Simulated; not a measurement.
CH6AlNO

The calculation's input:

```
crystal:
  periodic: [false, false, false]
  atoms:
    - {symbol: Al, position_ang: [-0.435837, 1.062461, 0.556398]}
    - {symbol: N, position_ang: [1.243443, 1.480020, 0.202435]}
    - {symbol: O, position_ang: [-1.055820, -0.450336, 0.147279]}
    - {symbol: C, position_ang: [-0.579465, -1.610305, -0.459814]}
    - {symbol: H, position_ang: [0.479994, -1.541763, -0.740821]}
    - {symbol: H, position_ang: [-1.390195, 2.093304, 1.262266]}
    - {symbol: H, position_ang: [1.923997, 0.888333, -0.244846]}
    - {symbol: H, position_ang: [1.655820, 2.370274, 0.429716]}
    - {symbol: H, position_ang: [-0.690058, -2.465412, 0.216088]}
    - {symbol: H, position_ang: [-1.151879, -1.826675, -1.368602]}
basis:
  gaussian: {orbitals: def2-TZVPP}
hamiltonian: {xc: pbe0, dispersion: d4}
output: {orbitals: {seedname: orbitals}}
```

Run with:

```sh
dft run in.yaml --threads 4 --pin off --events-out ev --progress --plain --max-ram 9574MiB
```

The reactant side of a reaction path; geometry: PBE0-D4/def2-TZVP.

Method: RKS PBE0-D4/def2-TZVPP.

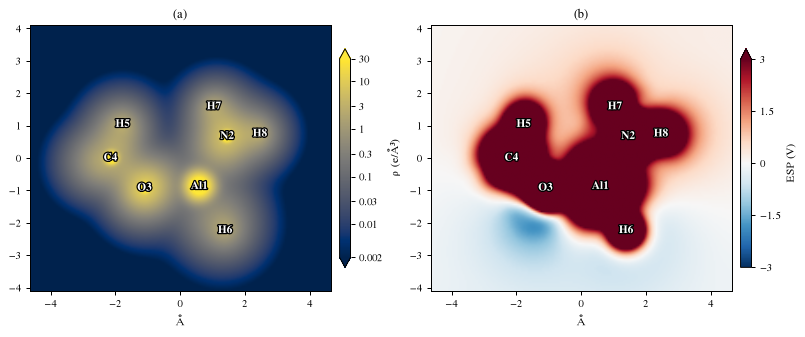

Figure 1. (a) total electron density; (b) molecular electrostatic potential on the plane of atoms Al1, O3 and C4.

**Interpret the plot.**

The plane passes through Al, N, O, C and H nuclei. C–O (1.39 Å): ρ at the midpoint is about 2.1 e/Å³, with its minimum of 1.8 e/Å³ about 0.5 Å from C. Al–O (1.69 Å): the density is about 0.89 e/Å³ at the midpoint. Al–N (1.77 Å): ρ is about 0.86 e/Å³ halfway. N–H (1.01 Å): the density is about 2.9 e/Å³ at the midpoint. C–H (1.10 Å): ρ is about 2 e/Å³ halfway. In this plane, outside the dense part of the molecule, the potential is most negative (−1.8 V) near O3.

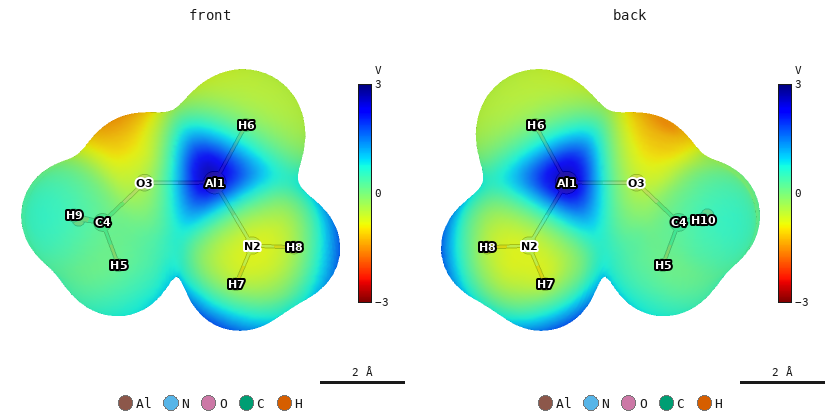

Figure 2. The electrostatic potential painted on the density surface at 0.002 e/bohr³, seen from the front and from behind; red is negative and blue positive.

**Describe the electrostatic potential map.**

The most negative region (about −1.5 V) lies over O3, the most positive (about +2.5 V) over Al1. O3 is a likely acceptor of a hydrogen bond.

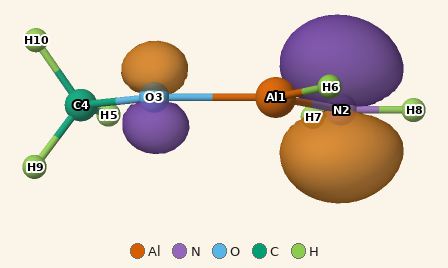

Figure 3. The HOMO at ±0.2 Å⁻³ᐟ² (orange and purple are the two phases), seen from one side.

**Describe this orbital and give its energy.**

It lies mainly on N2 (about 65 %) and O3 (about 10 %). Its energy is −7.37 eV.

Timing: the PBE0-D4/def2-TZVPP run behind this (10 atoms in its input) took 1.6 s on 4 threads of Arm Neoverse V1. The host was shared, and the program was a development build.
